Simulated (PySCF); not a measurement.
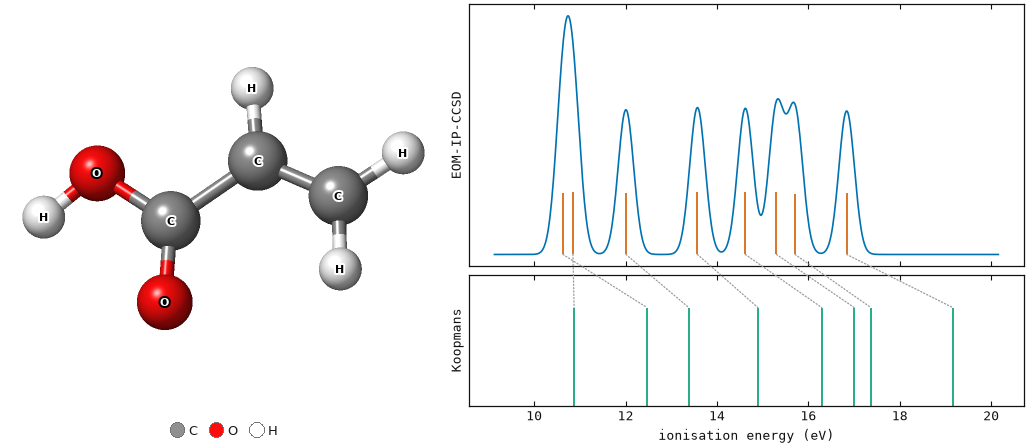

Valence photoelectron lines of C₃H₄O₂, SMILES C=CC(=O)O: vertical EOM-IP-CCSD/aug-cc-pVDZ (frozen core, PySCF, at a PBE0-D3(BJ)/def2-SVP geometry (no frequency check); 8 lines, one for each of the 8 highest orbitals, so a line of a deeper orbital can be missing among them) above, Hartree-Fock orbital energies with the sign turned below, non-relativistic; dotted lines join each line to its leading orbital. Stick heights are one-hole weights (summed over degenerate lines), not cross-sections; Gaussian width 0.40 eV.

> What is the first vertical ionisation energy, and how far is Koopmans' value off?

10.63 eV from the HOMO−1; Koopmans gives 12.47 eV, 1.84 eV too high.

> List the lines.

| hole | EOM-IP-CCSD (eV) | Koopmans (eV) | one-hole weight |
| --- | --- | --- | --- |
| HOMO-1 | 10.63 | 12.47 | 0.94 |
| HOMO | 10.85 | 10.87 | 0.96 |
| HOMO-2 | 12.01 | 13.38 | 0.94 |
| HOMO-3 | 13.57 | 14.89 | 0.95 |
| HOMO-4 | 14.62 | 16.29 | 0.95 |
| HOMO-5 | 15.30 | 17.00 | 0.95 |
| HOMO-6 | 15.71 | 17.37 | 0.92 |
| HOMO-7 | 16.84 | 19.16 | 0.93 |

Note: small basis, so the lines can lie some tenths of an eV too low; one conformer of a flexible molecule.

The PySCF run behind this (9 atoms in its input) took 4.8 min (wall time) on one thread of Arm Neoverse V1, with a peak memory of 2.8 GiB. The host was shared with other jobs, which can slow a run.
